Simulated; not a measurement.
# A CdBr2/MgI2 heterostructure: alignment and tunnelling, part 2 of 3

Wanted: offsets, T(E) and decay with thickness for CdBr2/MgI2. The lead is CdBr2 1T layers and the layer set into it MgI2 1T layers, on a common net of side 4.0 Å (+0.0 % and -3.9 % against typed lattice constants near PBE's). Layer spacings come from each crystal relaxed along the normal on that net, and the joins take the mean spacing. The first steps treat the bulk crystals alone.

PBE+D3(BJ) DFT, plane waves, PAW files (the session's first sound run).

So far. Step 3 (The bulk crystal and its band edges, strain -0.0385 …): The searched edges give 3.39 eV, under the 3.44 eV of the mesh, which misses an edge.

### 4. Relaxing along the normal, strain 0, crystal CdBr2 1T layers

This step: PBE+D3(BJ) DFT, plane waves, PAW files.

System of this step: CdBr2. The structure is trigonal, space group P-3m1 (No. 164). Conventional cell: a = 4.000 Å, b = 4.000 Å, c = 6.270 Å, α = 90.00°, β = 90.00°, γ = 120.00°. Nearest to Br lie 3 Cd at 2.78 Å. Cd has 6 Br at 2.78 Å nearest. Farther neighbours and most contacts between anions are not listed.

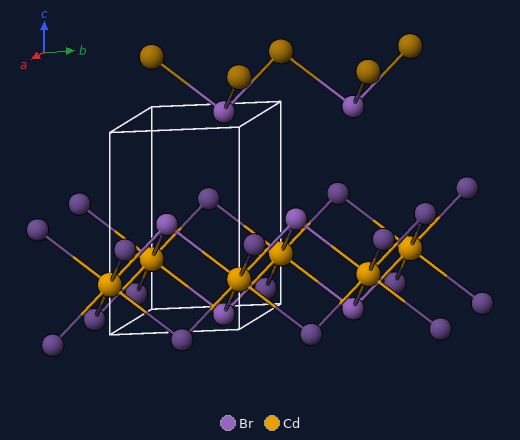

The cell of this step (bromine purple, cadmium orange). 1×2×1 cells are drawn. Some periodic images of atoms are drawn too.

The crystal is held to the common net and relaxed along the normal.

input.yaml

```yaml
crystal:
  lattice:
    - [4.0, 0.0, 0.0]
    - [-2.0, 3.4641016151, 0.0]
    - [0.0, 0.0, 6.27]
  atoms:
    - { symbol: Br, position: [0.3333333333, 0.6666666667, 0.0] }
    - { symbol: Cd, position: [0.0, 0.0, 0.2472089314] }
    - { symbol: Br, position: [0.6666666667, 0.3333333333, 0.4944178628] }
kpoints:
  mp_grid: { grid: [8, 8, 4] }
scf:
  occupations: { method: fixed }
  max_iter: 120
hamiltonian:
  xc: pbe
  dispersion: d3bj
output: {}
relax:
  f_tol: 0.01
  max_steps: 40
  cell: { fix: [a, b, angles] }
```

The run is started by

```
$ dft run input.yaml --threads 4 --pin off --max-ram 8192MiB --backend cpu --events-out ev --progress --plain --runs-dir out
```

Numbers of over 12 decimals in the logs are rounded to 6 here.

The program printed:

```text
[...]
Crystal: 3 atoms, lattice volume = 86.880 Å³
Basis set: ecut = 420 eV, 1701 PW (Γ), exchange–correlation on 54×54×90 points (8 copies of the dense FFT grid, shifted against one another)
Bands: 21, of which v1, the nominal top of the filled ones, is band 17 counted from 1 (16 counted from 0)
Symmetry: 12 space group operations
[...]
k-points: 35 of 256
[...]
SCF iter   1: F=—  HF=-13824.244267 eV  |F-HF|=—  |Δ(HF+E_count)|=         —  Δρ=4.86e-4  dr2=3.80e-4  ethr=1.77e-3  ⟨swp⟩=5.3  Hψ=3000  notcnv=0  defer=69
[...]
SCF iter   6: F=-13824.245273 eV  HF=-13824.245273 eV  |F-HF|=7.32e-9  |Δ(HF+E_count)|=   7.63e-8  Δρ=1.63e-6  dr2=2.94e-9  ethr=1.59e-10  ⟨swp⟩=2.9  Hψ=2850  notcnv=0
SCF 1 converged in 6 iterations: F = -13824.245273 eV  dr2 = 2.94e-9
[...]
relax step   1: F+E_penalty+E_count = -13824.24527288 eV  Δ(F+E_penalty+E_count) = +0.000e0 eV  max|allowed force component| = 1.528e-1 eV/Å  Δτ_max = 0.0000 Å  P = +0.554 GPa  Ω = 86.880 Å³  fix = [a, b, alpha, beta, gamma]  reactions: a +0.470, b +0.470 GPa  (6 SCF iters, dr2 threshold 1.00e-7 eV, accepted)
Crystal: 3 atoms, lattice volume = 86.595 Å³
[...]
SCF iter   6: F=-13824.243755 eV  HF=-13824.243755 eV  |F-HF|=2.40e-8  |Δ(HF+E_count)|=   1.27e-6  Δρ=5.25e-6  dr2=3.92e-8  ethr=8.82e-10  ⟨swp⟩=5.0  Hψ=2721  notcnv=0
SCF 2 converged in 6 iterations: F = -13824.243755 eV  dr2 = 3.92e-8
relax step   2: F+E_penalty+E_count = -13824.24375522 eV  Δ(F+E_penalty+E_count) = +1.518e-3 eV  max|allowed force component| = 1.771e-1 eV/Å  Δτ_max = 0.0586 Å  P = -0.575 GPa  Ω = 86.595 Å³  energy of the carried Pulay correction = +4.933e-5 eV  fix = [a, b, alpha, beta, gamma]  (6 SCF iters, dr2 threshold 3.00e-7 eV, rejected (line search))
Crystal: 3 atoms, lattice volume = 86.873 Å³
[...]
SCF iter   9: F=-13824.249066 eV  HF=-13824.249066 eV  |F-HF|=3.64e-12  |Δ(HF+E_count)|=  1.04e-10  Δρ=3.52e-8  dr2=1.74e-12  ethr=1.00e-12  ⟨swp⟩=6.9  Hψ=3654  notcnv=0
SCF 3 converged in 9 iterations: F = -13824.249066 eV  dr2 = 1.74e-12
relax step   3: F+E_penalty+E_count = -13824.24906649 eV  Δ(F+E_penalty+E_count) = -3.794e-3 eV  max|allowed force component| = 1.771e-3 eV/Å  Δτ_max = 0.0253 Å  P = -0.007 GPa  Ω = 86.873 Å³  energy of the carried Pulay correction = +1.093e-6 eV  fix = [a, b, alpha, beta, gamma]  reactions: a -0.021, b -0.021 GPa  (9 SCF iters, accepted)
[...]
SCF iter   1: F=—  HF=-13824.249047 eV  |F-HF|=—  |Δ(HF+E_count)|=         —  Δρ=7.21e-7  dr2=2.37e-10  ethr=3.52e-7  ⟨swp⟩=4.5  Hψ=5342  notcnv=0  defer=69
eigensolver tolerance schedule: the retry pair's looser diagonalisation over-reported the residual by 503577.85 of it (diagonalisation noise at an unbounded share of the residual, at the tolerance the schedule requests for it); recorded, not acted on — ethr = c·dr2/N_el stays at c = 1.0e-1
[...]
SCF iter   2: F=—  HF=-13824.249066 eV  |F-HF|=—  |Δ(HF+E_count)|=   1.92e-5  Δρ=4.44e-7  dr2=1.03e-10  ethr=1.00e-12  ⟨swp⟩=4.5  Hψ=2409  notcnv=0  defer=69
[...]
SCF iter   4: F=-13824.249066 eV  HF=-13824.249066 eV  |F-HF|=7.28e-12  |Δ(HF+E_count)|=  3.64e-12  Δρ=1.31e-7  dr2=8.18e-12  ethr=1.00e-12  ⟨swp⟩=6.2  Hψ=3476  notcnv=0
SCF 4 converged in 4 iterations: F = -13824.249066 eV  dr2 = 8.18e-12
relax step   4: F+E_penalty+E_count = -13824.24906569 eV  Δ(F+E_penalty+E_count) = +7.944e-7 eV  max|allowed force component| = 1.771e-3 eV/Å  Δτ_max = 0.0000 Å  P = -0.008 GPa  Ω = 86.873 Å³  fix = [a, b, alpha, beta, gamma]  reactions: a -0.021, b -0.021 GPa  stress off target by 2.00e-2 GPa on what of the cell is left free  SCF on the basis re-selected at this cell (its energy is not comparable with the rows above)  (4 SCF iters)
basis re-selected at this cell: Δ(F+E_penalty+E_count) = +7.944e-7 eV, ΔP = -0.000 GPa vs the last step (what re-selecting the basis moved, of the pressure what is left beyond the Pulay correction that the steps carried, after the strain that the cell walked since its last selection, with what the two solves' SCF thresholds leave and, on support functions, any second-order correction that the steps lacked; it is no m [...]
SCF converged after 4 iterations
Free energy (F): -13824.249066 eV
[...]
Internal energy: -13824.249066 eV  (E = F + TS)
E sigma→0 (E₀):  -13824.249066 eV
Fermi energy:    4.162689 eV
[...]
--- Forces (eV/Å), atoms counted from 1 ---
  atom   1  Br     0.00000000     0.00000000     0.00177086
  atom   2  Cd     0.00000000    -0.00000000     0.00000000
  atom   3  Br     0.00000000    -0.00000000    -0.00177086
  max |Σ_I F_I| component: 4.34e-19 eV/Å
--- Stress (GPa, compression-positive) ---
       -0.021292       0.000000       0.000000
       -0.000000      -0.021292       0.000000
        0.000000       0.000000       0.019986
  P = ⅓ Tr σ = -0.0075 GPa (-0.075 kbar)
--- Relaxed structure (3 steps of the walk, 2 accepted, 1 SCFs on fresh bases) ---
[...]
cell:  # Å, volume = 86.8734 Å³
    - [4.000000, 0, 0]
    - [-2.000000, 3.464102, 0]
    - [0, 0, 6.269544]
  atoms:
    - { symbol: Br, position: [0.333333, 0.666667, -0.00403812] }
    - { symbol: Cd, position: [0, 0, 0.247209] }
    - { symbol: Br, position: [0.666667, 0.333333, 0.498456] }
```

Elapsed: 3 s, on 4 threads of Intel Xeon 6975P-C (Granite Rapids), shared host; peak memory 0.45 GiB.

The steps of the relaxation:

```csv
step,energy less that of the first step (eV),largest force component (eV/Å),pressure (GPa),volume (Å³)
1,0.0000,0.1528,0.55,86.88
2,0.0015,0.1771,-0.57,86.60
3,-0.0038,0.0018,-0.01,86.87
4*,-0.0038,0.0018,-0.01,86.87
```

Relaxation steps marked * repeat the geometry before them on a plane-wave basis chosen anew for their cell, so energy and pressure can jump there. Relaxation step 2 was tried and not accepted.

Forces are held to the 12 operations that the run works with; a distortion that breaks them can't arise in this run.

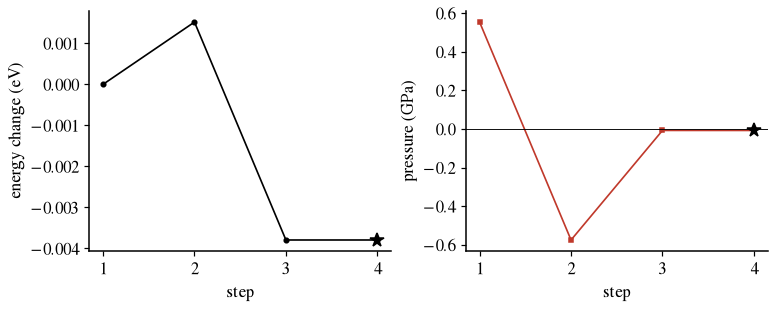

Energy and pressure along the relaxation. Stars mark steps on a basis chosen anew.

```
conventional cell, symmetrised  before  after  change
                         a (Å)   4.000  4.000  -0.0 %
                         b (Å)   4.000  4.000  -0.0 %
                         c (Å)   6.270  6.270  -0.0 %
              volume (Å³/atom)   28.96  28.96  -0.0 %
```

The atoms that moved most (Å, as changes of fractional coordinates times the final cell):

| atom | dx | dy | dz | length |
| --- | --- | --- | --- | --- |
| Br1 | 0.000 | 0.000 | -0.025 | 0.025 |
| Br3 | 0.000 | 0.000 | 0.025 | 0.025 |

The relaxed structure:

```xyz
3
Lattice="4.0000 0.0000 0.0000 -2.0000 3.4641 0.0000 0.0000 0.0000 6.2695" Properties=species:S:1:pos:R:3 pbc="T T T"
Br    0.0000    2.3094   -0.0253
Cd    0.0000    0.0000    1.5499
Br    2.0000    1.1547    3.1251
```

This step gave:

| Property | Result |
| --- | --- |
| free energy | -13824.2491 eV |
| Fermi energy | 4.163 eV |
| pressure | -0.007533 GPa |

The relaxation ends with a largest force component of 0.0018 eV/Å.

### 5. Band edges, strain 0, crystal CdBr2 1T layers

This step: PBE DFT, plane waves, PAW files.

The band edges of the next crystal.

input.yaml

```yaml
crystal:
  lattice:
    - [4.0, 0.0, 0.0]
    - [-2.0, 3.4641016151, 0.0]
    - [0.0, 0.0, 6.2695442332]
  atoms:
    - { symbol: Br, position: [0.3333333333, 0.6666666667, -0.0040381244] }
    - { symbol: Cd, position: [0.0, 0.0, 0.2472089314] }
    - { symbol: Br, position: [0.6666666667, 0.3333333333, 0.4984559872] }
kpoints:
  mp_grid: { grid: [8, 8, 4] }
  band_path: { path: [VBM, CBM], npoints: 24 }
scf:
  occupations: { method: fixed }
  max_iter: 120
hamiltonian:
  xc: pbe
output:
  eigenvalues: true
checkpoint:
  write: CdBr2.run
  compress: false
  write_wavefunctions: false
```

The program printed:

```text
[...]
Crystal: 3 atoms, lattice volume = 86.873 Å³
Basis set: ecut = 420 eV, 1701 PW (Γ)
Bands: 21, of which v1, the nominal top of the filled ones, is band 17 counted from 1 (16 counted from 0)
Symmetry: 12 space group operations
[...]
k-points: 35 of 256
[...]
SCF iter   1: F=—  HF=-13823.421449 eV  |F-HF|=—  |Δ(HF+E_count)|=         —  Δρ=4.78e-4  dr2=3.55e-4  ethr=1.77e-3  ⟨swp⟩=5.2  Hψ=2996  notcnv=0  defer=69
[...]
SCF iter   6: F=-13823.422447 eV  HF=-13823.422447 eV  |F-HF|=6.58e-9  |Δ(HF+E_count)|=   6.93e-8  Δρ=1.56e-6  dr2=2.56e-9  ethr=1.42e-10  ⟨swp⟩=5.5  Hψ=3229  notcnv=0
SCF 1 converged in 6 iterations: F = -13823.422447 eV  dr2 = 2.56e-9
[...]
SCF converged after 6 iterations
Free energy (F): -13823.422447 eV
[...]
Internal energy: -13823.422447 eV  (E = F + TS)
E sigma→0 (E₀):  -13823.422447 eV
Fermi energy:    4.162701 eV
[...]
--- Band table (eV; the first three rows and the last of 35) ---
  k-point 0: bands = [... 13 lower, 3.7461, 4.0178, 4.0178, 4.0463, 6.9736, 9.5938, 12.3861, 12.3861]
  k-point 1: bands = [... 13 lower, 3.6753, 3.6753, 4.0995, 4.0995, 7.6034, 9.5856, 12.2766, 12.2766]
  k-point 2: bands = [... 13 lower, 3.6251, 3.6251, 4.1608, 4.1608, 8.2234, 9.4992, 12.1765, 12.1765]
  k-point 34: bands = [... 13 lower, 1.9082, 2.2942, 3.9834, 4.0525, 8.6549, 10.9632, 11.3725, 12.8203]
```

Wall time 3.3 s (4 threads); peak memory 0.41 GiB.

This step gave:

* free energy: -13823.4224 eV
* gap on the k-mesh: 2.811 eV
* gap on path: 2.811 eV, by band count; negative where bands overlap
* edge places on path: 0, 0.3350 1/A along the path

The electronic bands at the labelled points (eV, zero at the Fermi level (highest filled level under fixed occupations); v1 is the highest filled band, c1 the lowest empty one):

```csv
point,v4,v3,v2,v1,c1,c2,c3
VBM,-0.65,-0.55,-0.30,0.00,3.81,5.79,7.72
CBM,-0.42,-0.14,-0.14,-0.12,2.81,5.43,8.22
```

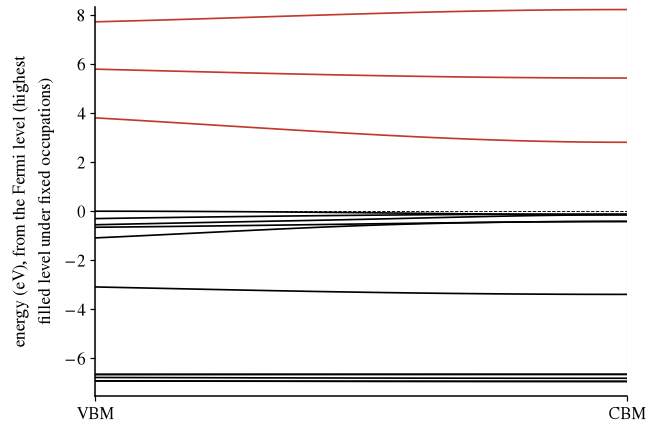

Electronic bands along the path; lines of filled and empty bands in two colours.

The searched edges give 2.81 eV, as on the mesh.

### 6. Transmission through the layer, stack CdBr2 12 / MgI2 3, barrier thickness 6.75 Å

This step: PBE DFT, plane waves, PAW files; ballistic transmission by layer matching, the first crystal as both leads.

System of this step: CdBr2 (12) / MgI2 (3). The cell holds 15 atoms: 8 Br, 4 Cd, 2 I and 1 Mg. Its edges and angles: a = 4.000 Å, b = 4.000 Å, c = 32.013 Å, α = 90.0°, β = 90.0°, γ = 120.0°. Regions: 0: CdBr2, 12 atoms (8 Br and 4 Cd); 1: MgI2, 3 atoms (2 I and 1 Mg). The structure's axis is c.

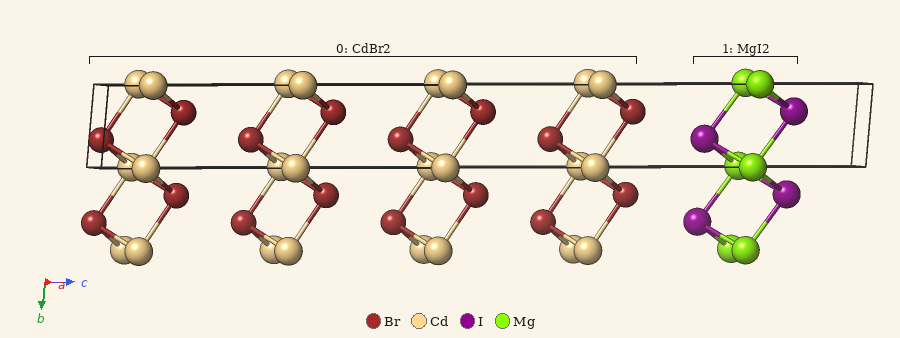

The cell of this step (bromine red, cadmium orange, iodine purple, magnesium green). 1×2×1 cells are drawn. Some periodic images of atoms are drawn too.

The layer is set into the first crystal, whose middle serves as both leads. T(E) is solved over a window about the lead's gap, at the wavevectors (0, 0) and (0, 0.1042).

input.yaml

```yaml
crystal:
  lattice:
    - [4.0, 0.0, 0.0]
    - [-2.0, 3.4641016151, 0.0]
    - [0.0, 0.0, 32.0129935573]
  atoms:
    - { symbol: Br, position: [0.3333333333, 0.6666666667, 0.0] }
    - { symbol: Cd, position: [0.0, 0.0, 0.0492051619] }
    - { symbol: Br, position: [0.6666666667, 0.3333333333, 0.0984103237] }
    - { symbol: Br, position: [0.3333333333, 0.6666666667, 0.1958437352] }
    - { symbol: Cd, position: [0.0, 0.0, 0.2450488971] }
    - { symbol: Br, position: [0.6666666667, 0.3333333333, 0.2942540589] }
    - { symbol: Br, position: [0.3333333333, 0.6666666667, 0.3916874704] }
    - { symbol: Cd, position: [0.0, 0.0, 0.4408926323] }
    - { symbol: Br, position: [0.6666666667, 0.3333333333, 0.4900977941] }
    - { symbol: Br, position: [0.3333333333, 0.6666666667, 0.5875312056] }
    - { symbol: Cd, position: [0.0, 0.0, 0.6367363675] }
    - { symbol: Br, position: [0.6666666667, 0.3333333333, 0.6859415293] }
    - { symbol: I, position: [0.3333333333, 0.6666666667, 0.7892394853] }
    - { symbol: Mg, position: [0.0, 0.0, 0.8429707647] }
    - { symbol: I, position: [0.6666666667, 0.3333333333, 0.896702044] }
kpoints:
  mp_grid: { grid: [8, 8, 1] }
scf:
  occupations: { method: fixed }
  max_iter: 120
hamiltonian:
  xc: pbe
output:
  eigenvalues: true
  transmission:
    leads: [[4, 7]]
    kpoints: [[0.0, 0.0], [0.0, 0.1042]]
    e_range: [-1.5, 4.8]
    de: 0.08
  write_potential: true
  write_density: true
  volumetric_format: npy
```

The program printed:

```text
[...]
Crystal: 15 atoms, lattice volume = 443.585 Å³
Basis set: ecut = 420 eV, 8711 PW (Γ)
Bands: 108, of which v1, the nominal top of the filled ones, is band 90 counted from 1 (89 counted from 0)
Symmetry: 12 space group operations
[...]
k-points: 10 of 64
[...]
SCF iter   1: F=—  HF=-72246.386889 eV  |F-HF|=—  |Δ(HF+E_count)|=         —  Δρ=6.79e-4  dr2=6.48e-2  ethr=1.77e-3  ⟨swp⟩=5.8  Hψ=3538  notcnv=0  defer=156
[...]
SCF iter   8: F=-72246.369048 eV  HF=-72246.369048 eV  |F-HF|=3.20e-8  |Δ(HF+E_count)|=   9.35e-8  Δρ=2.45e-6  dr2=3.44e-8  ethr=5.56e-11  ⟨swp⟩=19.6  Hψ=6413  notcnv=0
SCF 1 converged in 8 iterations: F = -72246.369048 eV  dr2 = 3.44e-8
[...]
transmission: 12 of 110 steps passed
transmission: 22 of 110 steps passed
[...]
transmission: 110 of 110 steps passed
SCF converged after 8 iterations
Free energy (F): -72246.369048 eV
[...]
Internal energy: -72246.369048 eV  (E = F + TS)
E sigma→0 (E₀):  -72246.369048 eV
Fermi energy:    5.361052 eV
[...]
--- Band table (eV; the first three rows and the last of 10) ---
  k-point 0: bands = [... 86 lower, 5.1020, 5.1020, 5.3611, 5.3611, 7.1934, 7.5606, 7.8419, 8.2262, ... 14 higher]
  k-point 1: bands = [... 86 lower, 4.6409, 4.7799, 4.9020, 5.2864, 7.7560, 7.9713, 8.1723, 8.3924, ... 14 higher]
  k-point 2: bands = [... 86 lower, 4.2398, 4.5328, 4.6031, 5.0620, 8.2450, 8.3441, 8.4929, 8.6107, ... 14 higher]
  k-point 9: bands = [... 86 lower, 4.0330, 4.1056, 4.2920, 4.4071, 8.3723, 8.4865, 8.5955, 8.7294, ... 14 higher]
--- Transmission ---
  basis      : 121 plane waves across, 55 finite elements along
  points     : 2, as listed
  energies   : 79 from -1.500000 to 4.740000 eV about the Fermi level, 0.080000 eV apart; the leads are filled to 0.916155 eV, and channels, transmission and decay are at 0.900000 eV
  crystal 0  : Br2Cd1, at the sites [4, 7], period 6.2695 Å, over 25.08 Å; its Hamiltonian steps by up to 11.5 meV
    offset         : up to 0.0000 Å between an atom of the period and one for which it stands
    channels       : 0.000000e0 a spin
    conductance    : none, the energies end too early or step too widely for 300 K: set another output.transmission.e_range or a lower de, or, where they end at an eighth of basis.ecutwfc, a higher one
    slowest decay  : 0.2038 /Å at (0.0000, 0.0000)
  junction   : crystal 0 to crystal 0, 10.98 to 36.72 Å
    transmission   : 0.000000e0 a spin
[...]
```

It took 19 s on 4 threads; peak memory 1.4 GiB.

This step gave:

| Property | Result |
| --- | --- |
| free energy | -72246.3690 eV |
| Fermi energy | 5.361 eV |
| gap on the k-mesh | 1.832 eV |
| potential step in the lower lead | 11.5 meV |
| slowest decay in the lead, at its filling level | 0.2038 Å⁻¹ |

One spin. Transmission, mean over the listed wavevectors against energy, zero at the highest filled level on the SCF mesh:

```
energy (eV)  transmission, mean over the listed wavevectors
     -1.500                                           0.594
     -1.020                                               0
     -0.460                                               0
      0.020                                               0
      0.500                                               0
      0.980                                               0
      1.460                                               0
      2.020                                          0.0606
      2.500                                           0.116
      2.980                                          0.0170
      3.460                                               0
      4.020                                               0
      4.260                                           0.182
      4.500                                               0
```

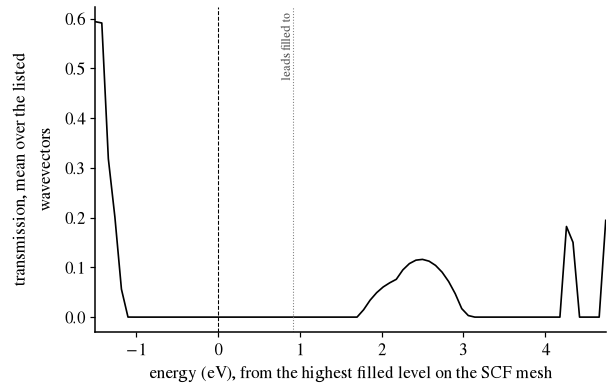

Transmission, mean over the listed wavevectors, plotted against energy.

Lower lead, k parallel (0, 0); values up to 1.5 1/Å, a degenerate pair printed once or twice; energies at which all values exceed this have no row. Table of Im kz of the slowest decaying states by energy, zero at the highest filled level on the SCF mesh:

| energy (eV) | decay 1 (Å⁻¹) | decay 2 (Å⁻¹) | decay 3 (Å⁻¹) | decay 4 (Å⁻¹) |
| --- | --- | --- | --- | --- |
| -1.02 | 0.110 | 0.230 | 1.12 | 1.45 |
| 0.02 | 0.222 | 0.688 | 1.03 | 1.42 |
| 0.98 | 0.198 | 0.782 | 0.932 | 1.32 |
| 2.02 | 0.810 | 0.816 | 1.21 | 1.40 |
| 2.98 | 0.00543 | 0.683 | 0.798 | 1.11 |
| 4.02 | 0.175 | 0.450 | 0.754 | 0.996 |

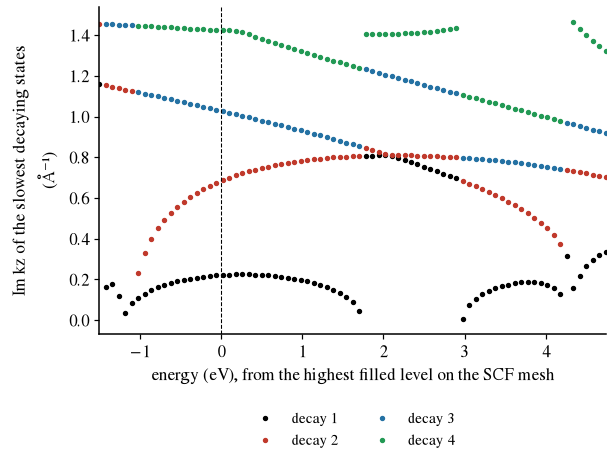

Im kz of the slowest decaying states, plotted against energy.

Lower lead, k parallel (0, 0.1042); values up to 1.5 1/Å, a degenerate pair printed once or twice; energies at which all values exceed this have no row. Im kz of the slowest decaying states against energy, zero at the highest filled level on the SCF mesh:

```csv
energy (eV),decay 1 (Å⁻¹),decay 2 (Å⁻¹),decay 3 (Å⁻¹),decay 4 (Å⁻¹)
-1.02,0.108,0.209,0.392,1.15
0.02,0.270,0.641,0.656,1.07
0.98,0.269,0.706,0.754,0.988
2.02,0.123,0.713,0.783,0.884
2.98,0.688,0.763,0.768,1.09
4.02,0.243,0.580,0.639,0.719
```

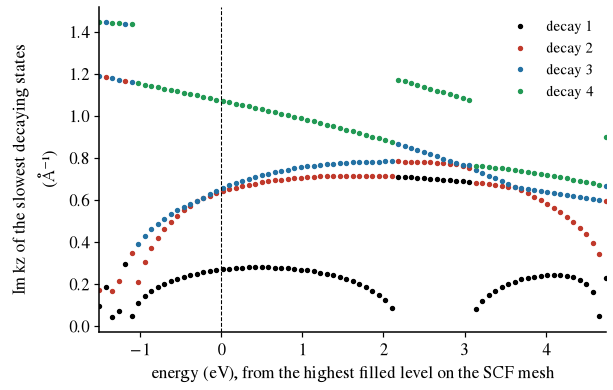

Im kz of the slowest decaying states against energy.

At the listed wavevectors the lead's channels close after -1.10 eV and open again at +1.78 eV (grid energies). At +1.98 eV, 0.2 eV over the upper of these grid energies, the mean transmission is 0.055, and at -1.30 eV it is 0.26. In the worse lead the potential repeats within 12 meV, which the program lets pass.

(Continued in part 3 of 3.)

[Logs are printed without paths, hosts, clocks, repeated set-up lines and the standing remarks that a program may print on its own settings, such as how far it seeks lower states.]

[Hosts, paths, dates, database ids (printed as entryN), source tags and the programs' standing remarks are cut or masked in the printed files.]
